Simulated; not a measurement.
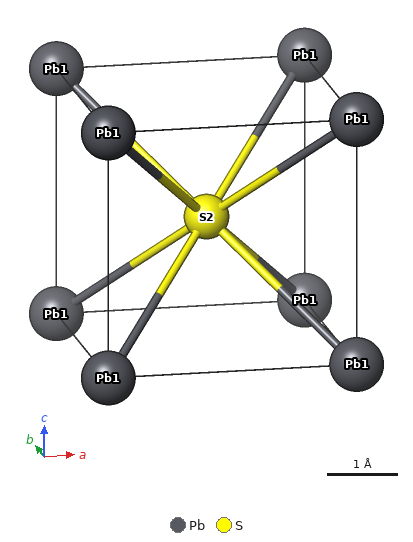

Figure 1. The structure (ball-and-stick view of the cell of the calculation, seen slightly off an axis; atoms are numbered from 1 in the order of the input). An atom can appear more than once, as a periodic image. Near neighbours in the periodic cell (some may lie outside the picture): Pb has 8 S at 3.15 Å; S has 8 Pb at 3.15 Å.

**PbS: single-point calculation**

- system: PbS (2 atoms in the cell)
- method: density functional or hybrid calculation with the settings of its input, plane waves

The structure was built on a prototype by a generator. The geometry comes from this level: r2SCAN.

## Input
```yaml
crystal:
  lattice:
    - [3.6351320118, 0.0, 0.0]
    - [0.0, 3.6351320118, 0.0]
    - [0.0, 0.0, 3.6351320118]
  atoms:
    - { symbol: Pb, position: [0.0, 0.0, 0.0] }
    - { symbol: S, position: [0.5, 0.5, 0.5] }
kpoints:
  mp_grid: { grid: [4, 4, 4] }
hamiltonian:
  xc: { exchange: pbe, correlation: pbe, exx: { coeff: 1.5, omega: 0.5 } }
scf:
  occupations: { method: fermi_dirac, width: 0.02 }
  n_extra_bands: 4
output:
  forces: true
  stress: true
  eigenvalues: true
```

Machine: 4 threads of Arm Neoverse N1, 112 GiB of memory available, shared host.

Run as:
```bash
dft run input.yaml --threads 4 --pin off --max-ram 3686MiB --backend cpu --events-out ev --progress --plain --runs-dir out
```

## Log
```
Error: invalid value for `hamiltonian.xc.exx.coeff`: must be finite and in (0, 1]; got 1.5
```

## What the run reported

| quantity | value |
| --- | --- |
| outcome | refused by the program |
| space group (tolerance 0.01 Å) | Pm-3m (221) |

## Diagnosis

Some settings of this run were drawn to be unusual or wrong. The program refused the input: “invalid value for `hamiltonian.xc.exx.coeff`: must be finite and in (0, 1]; got 1.5”

The run behind this (2 atoms in its input) lasted 0.04 s of wall time on 4 threads of Arm Neoverse N1. The machine was shared, and the program was a development build.
